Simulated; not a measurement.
# C6H7N: harmonic frequencies at the relaxed geometry in Python

At which frequencies does C6H7N vibrate? Aim: harmonic frequencies at the relaxed geometry, for C6H7N, run from a script. SMILES: Nc1ccccc1.

Computed with the Python package of the program. Level of theory: r2SCAN/cc-pVDZ.

**1. Starting point**

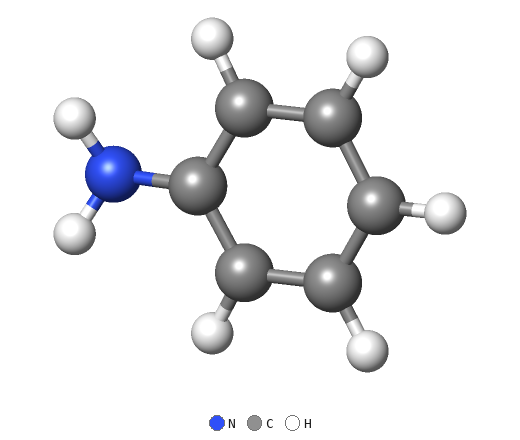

The starting structure, viewed from a chosen angle; nitrogen blue, carbon grey, hydrogen white.

The script holds or builds the structure itself.

**2. The script**

File c6h7n_freq.py:

```python
import logging
import sys

import dft as az
import numpy as np

logging.basicConfig(stream=sys.stdout, format="[%(levelname)s] %(message)s")
log = logging.getLogger("dft_job")
log.setLevel(logging.INFO)

geometry_ang = [
    ("N", (2.272, -0.3569, 0.3172)),
    ("C", (0.914, -0.1186, 0.0727)),
    ("C", (0.307, 1.0475, 0.5464)),
    ("C", (-1.0702, 1.2415, 0.4105)),
    ("C", (-1.8601, 0.2487, -0.1643)),
    ("C", (-1.2744, -0.943, -0.5846)),
    ("C", (0.1034, -1.1315, -0.4462)),
    ("H", (2.6848, -1.0394, -0.3104)),
    ("H", (2.8278, 0.4896, 0.3861)),
    ("H", (0.9036, 1.8181, 1.0268)),
    ("H", (-1.5256, 2.1613, 0.767)),
    ("H", (-2.9321, 0.395, -0.2654)),
    ("H", (-1.8896, -1.7328, -1.0069)),
    ("H", (0.5392, -2.0796, -0.7488)),
]
c6h7n = az.Crystal.molecule()
for symbol, xyz in geometry_ang:
    c6h7n = c6h7n.atom(symbol, xyz)

calc = c6h7n.calculation().basis(gaussian="cc-pVDZ").functional("r2scan").accuracy("medium")
symbols = [site.symbol for site in c6h7n.cartesian_sites]
start = np.array([site.position_ang for site in c6h7n.cartesian_sites], dtype=float)
r = calc.relax(force_tolerance=0.003).run().report
end = np.array(r["positions_ang"])

log.info("final positions (A) and the move of each atom")
for symbol, xyz, old in zip(symbols, end, start):
    log.info(f"{symbol:2s} {xyz[0]:10.5f} {xyz[1]:10.5f} {xyz[2]:10.5f}   {np.linalg.norm(xyz - old):7.4f}")

minimum = az.Crystal.molecule()
for symbol, place in zip(symbols, end):
    minimum = minimum.atom(symbol, place.tolist())
vibrating = (
    minimum.calculation()
    .basis(gaussian="cc-pVDZ")
    .functional("r2scan")
    .accuracy("medium")
    .phonons(temperatures=(200, 600, 100))
)
vib = vibrating.run().report["vibrations"]
sums = vib["harmonic_sums"]
modes = [m["omega_inv_cm"] for m in sums["modes_at_gamma"] if m["rigid_motion"] == "no"]
print("frequencies (1/cm):", " ".join(f"{w:.0f}" for w in modes))
print("imaginary modes:", sum(w < 0 for w in modes), " zero-point energy:", round(sums["zero_point_energy_ev"], 4), "eV")
log.info("T (K)   F_vib (eV)   S_vib (meV/K)   C_vib (meV/K)")
for row in zip(sums["temperatures_k"], sums["vibrational_free_energy_ev"], vib["entropy_ev_per_k"], vib["heat_capacity_ev_per_k"]):
    log.info(f"{row[0]:6.1f} {row[1]:11.4f} {1000 * row[2]:13.4f} {1000 * row[3]:15.4f}")
```

**3. What the engine is handed**

The package turns the script's settings into the engine's input (first run):

```yaml
crystal:
  periodic: [false, false, false]
  atoms:
    - { symbol: "N", position_ang: [2.272, -0.3569, 0.3172] }
    - { symbol: C, position_ang: [0.914, -0.1186, 0.0727] }
    - { symbol: C, position_ang: [0.307, 1.0475, 0.5464] }
    - { symbol: C, position_ang: [-1.0702, 1.2415, 0.4105] }
    - { symbol: C, position_ang: [-1.8601, 0.2487, -0.1643] }
    - { symbol: C, position_ang: [-1.2744, -0.943, -0.5846] }
    - { symbol: C, position_ang: [0.1034, -1.1315, -0.4462] }
    - { symbol: H, position_ang: [2.6848, -1.0394, -0.3104] }
    - { symbol: H, position_ang: [2.8278, 0.4896, 0.3861] }
    - { symbol: H, position_ang: [0.9036, 1.8181, 1.0268] }
    - { symbol: H, position_ang: [-1.5256, 2.1613, 0.767] }
    - { symbol: H, position_ang: [-2.9321, 0.395, -0.2654] }
    - { symbol: H, position_ang: [-1.8896, -1.7328, -1.0069] }
    - { symbol: H, position_ang: [0.5392, -2.0796, -0.7488] }
accuracy: medium
basis:
  gaussian:
    orbitals: cc-pVDZ
hamiltonian:
  xc: r2scan
relax:
  f_tol: 0.003
```

**4. Running it**

The run is started by

```console
> python c6h7n_freq.py
```

What it wrote:

```text
[INFO] final positions (A) and the move of each atom
[INFO] N     2.27336   -0.36327    0.33094    0.0152
[INFO] C     0.91082   -0.14392    0.12903    0.0618
[INFO] C     0.30396    1.05285    0.55685    0.0121
[INFO] C    -1.07130    1.23913    0.41540    0.0055
[INFO] C    -1.87471    0.24493   -0.15298    0.0189
[INFO] C    -1.27547   -0.94499   -0.57955    0.0055
[INFO] C     0.09876   -1.14230   -0.44313    0.0122
[INFO] H     2.68517   -1.02745   -0.31846    0.0144
[INFO] H     2.82683    0.48788    0.37179    0.0144
[INFO] H     0.92192    1.83689    1.00650    0.0332
[INFO] H    -1.51934    2.17804    0.75330    0.0225
[INFO] H    -2.95099    0.39573   -0.26317    0.0190
[INFO] H    -1.88505   -1.73426   -1.02891    0.0225
[INFO] H     0.55583   -2.07936   -0.77751    0.0332
frequencies (1/cm): 221 311 381 414 503 532 617 627 704 756 817 834 869 955 975 1005 1049 1070 1135 1163 1185 1317 1342 1405 1493 1527 1634 1635 1666 3159 3161 3178 3184 3204 3537 3645
imaginary modes: 0  zero-point energy: 3.1747 eV
[INFO] T (K)   F_vib (eV)   S_vib (meV/K)   C_vib (meV/K)
[INFO]  200.0      3.1652        0.1725          0.3902
[INFO]  300.0      3.1370        0.3996          0.7572
[INFO]  400.0      3.0839        0.6660          1.1035
[INFO]  500.0      3.0034        0.9445          1.3936
[INFO]  600.0      2.8951        1.2200          1.6272
```

Run time: 8.7 min. Hardware: 1 thread of AMD EPYC 7R43 (Zen 3), shared host; peak memory 0.3 GiB.

**5. What changed from run to run**

The engine's inputs for the other runs:

Run 2, against run 1:

```diff
@@ -4,14 +4,14 @@
-    - { symbol: "N", position_ang: [2.272, -0.3569, 0.3172] }
-    - { symbol: C, position_ang: [0.914, -0.1186, 0.0727] }
-    - { symbol: C, position_ang: [0.307, 1.0475, 0.5464] }
-    - { symbol: C, position_ang: [-1.0702, 1.2415, 0.4105] }
-    - { symbol: C, position_ang: [-1.8601, 0.2487, -0.1643] }
-    - { symbol: C, position_ang: [-1.2744, -0.943, -0.5846] }
-    - { symbol: C, position_ang: [0.1034, -1.1315, -0.4462] }
-    - { symbol: H, position_ang: [2.6848, -1.0394, -0.3104] }
-    - { symbol: H, position_ang: [2.8278, 0.4896, 0.3861] }
-    - { symbol: H, position_ang: [0.9036, 1.8181, 1.0268] }
-    - { symbol: H, position_ang: [-1.5256, 2.1613, 0.767] }
-    - { symbol: H, position_ang: [-2.9321, 0.395, -0.2654] }
-    - { symbol: H, position_ang: [-1.8896, -1.7328, -1.0069] }
-    - { symbol: H, position_ang: [0.5392, -2.0796, -0.7488] }
+    - { symbol: "N", position_ang: [2.2733638625243393, -0.36327325446154923, 0.330942921663393] }
+    - { symbol: C, position_ang: [0.9108249024217289, -0.14392470894541876, 0.1290283931094764] }
+    - { symbol: C, position_ang: [0.3039556643161832, 1.0528454892424206, 0.5568516923571057] }
+    - { symbol: C, position_ang: [-1.0712961194959183, 1.239131207183056, 0.4153977503660103] }
+    - { symbol: C, position_ang: [-1.8747142147523843, 0.24493037761559627, -0.15298018389279017] }
+    - { symbol: C, position_ang: [-1.2754654547230384, -0.9449866717111174, -0.5795544387969748] }
+    - { symbol: C, position_ang: [0.09875598378586294, -1.142304123335617, -0.4431275963967917] }
+    - { symbol: H, position_ang: [2.6851699174707693, -1.0274496342969188, -0.31846495890235166] }
+    - { symbol: H, position_ang: [2.8268268185527985, 0.4878772471860561, 0.3717925362948601] }
+    - { symbol: H, position_ang: [0.9219202008262244, 1.8368925938609852, 1.0065043322037857] }
+    - { symbol: H, position_ang: [-1.5193363748650415, 2.178041719563292, 0.7532970173928033] }
+    - { symbol: H, position_ang: [-2.9509861369154486, 0.395733647046892, -0.2631673285664639] }
+    - { symbol: H, position_ang: [-1.8850538204932417, -1.7342578522490841, -1.028911774616683] }
+    - { symbol: H, position_ang: [0.5558347713471667, -2.079356036698593, -0.7775083622153791] }
@@ -24,2 +24,5 @@
-relax:
-  f_tol: 0.003
+phonons:
+  temperatures:
+    t_min: 200.0
+    t_max: 600.0
+    t_step: 100.0
```

**6. The engine's runs**

From the records of these 2 runs:

```
run  kind of run  energy from run 1 (eV)  SCF cycles in all  CPU time (s)
  1   relaxation                  0.0000                 77            73
  2      phonons                  0.0000                572           450
```

**7. How the relaxation of run 1 went**

The steps of the relaxation:

| step | energy from step 1 (eV) | largest force component (eV/Å) |
| --- | --- | --- |
| 1 | 0.0000 | 0.7181 |
| 2 | -0.0321 | 0.3852 |
| 3 | -0.0392 | 0.1785 |
| 4 | -0.0400 | 0.0749 |
| 5 | -0.0401 | 0.0392 |
| 6 | -0.0402 | 0.0065 |
| 7 | -0.0402 | 0.0029 |

Step 1 is the start.

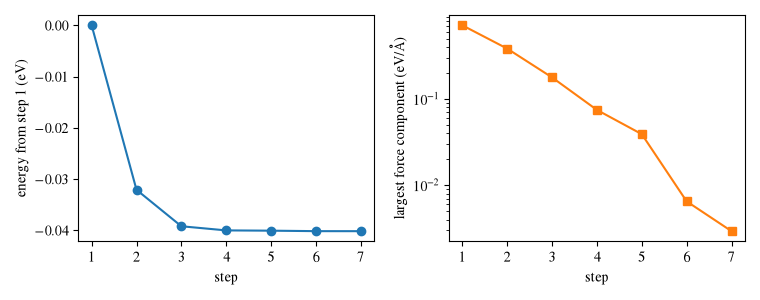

Energy and largest force along the relaxation.

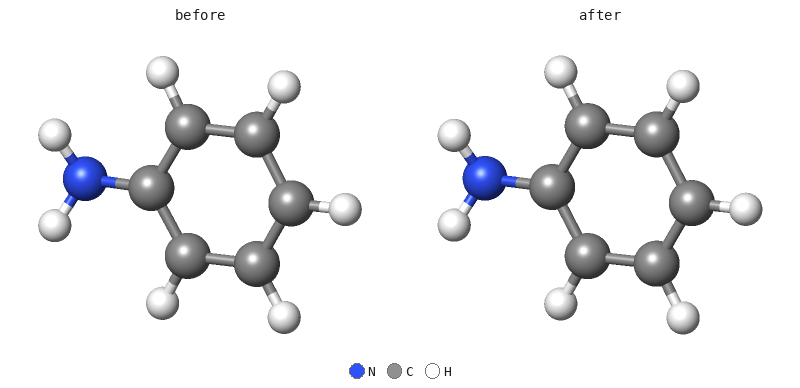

Before and after, at one scale.

Before: Bond lengths: N1–C2 1.400 Å, C2–C3 1.397 Å, C3–C4 1.397 Å, C4–C5 1.393 Å, C5–C6 1.393 Å, C2–C7 1.397 Å, C6–C7 1.398 Å, N1–H8 1.015 Å, N1–H9 1.015 Å, C3–H10 1.087 Å, C4–H11 1.087 Å, C5–H12 1.087 Å, C6–H13 1.087 Å, C7–H14 1.086 Å. Angles (14 of 21 angles, heavy atoms first): N1–C2–C3 120.3°, N1–C2–C7 120.3°, C3–C2–C7 118.6°, C2–C3–C4 120.7°, C3–C4–C5 120.0°, C4–C5–C6 119.7°, C5–C6–C7 120.0°, C2–C7–C6 120.7°, C2–N1–H8 113.6°, C2–N1–H9 113.6°, C2–C3–H10 120.2°, C4–C3–H10 119.1°, C3–C4–H11 119.9°, C5–C4–H11 120.1°.

After: Bond lengths: N1–C2 1.395 Å, C2–C3 1.408 Å, C3–C4 1.395 Å, C4–C5 1.399 Å, C5–C6 1.399 Å, C2–C7 1.408 Å, C6–C7 1.395 Å, N1–H8 1.016 Å, N1–H9 1.016 Å, C3–H10 1.095 Å, C4–H11 1.094 Å, C5–H12 1.092 Å, C6–H13 1.094 Å, C7–H14 1.095 Å. Angles (14 of 21 angles, heavy atoms first): N1–C2–C3 120.7°, N1–C2–C7 120.7°, C3–C2–C7 118.5°, C2–C3–C4 120.5°, C3–C4–C5 120.8°, C4–C5–C6 118.8°, C5–C6–C7 120.8°, C2–C7–C6 120.5°, C2–N1–H8 114.0°, C2–N1–H9 114.0°, C2–C3–H10 119.3°, C4–C3–H10 120.2°, C3–C4–H11 119.2°, C5–C4–H11 120.0°.

**8. Vibrations**

Frequencies (cm⁻¹; negative: imaginary): 221, 311, 381, 414, 503, 532, 617, 627, 704, 756, 817, 834, 869, 955, 975, 1005, 1049, 1070, 1135, 1163, 1185, 1317, 1342, 1405, 1493, 1527, 1634, 1635, 1666, 3159, 3161, 3178, 3184, 3204, 3537, 3645.

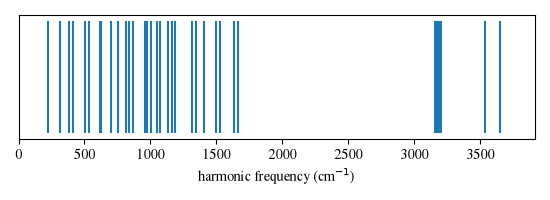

The harmonic frequencies as lines of equal height (no intensities).

**9. Summary of results**

| quantity | value |
| --- | --- |
| runs compared | 2 |
| moves of the relaxation of run 1 | 6 |
| energy gained in run 1 | 0.040 eV |
| last largest force component of run 1 | 0.0029 eV/Å |
| highest frequency | 3645 cm⁻¹ |
| imaginary modes | 0 |
| zero-point energy | 3.175 eV |

What this shows: In CPU time, run 2 (phonons) cost about 6.2 times as much as run 1 (relaxation). Run 1: The relaxation took 6 moves; the largest shift is 0.062 Å, of atom 2 (C). All frequencies are real, so the geometry is a minimum. The values are harmonic; measured fundamentals also hold anharmonic shifts, mostly downward for stretches. The frequencies are harmonic and unscaled, in a modest basis.
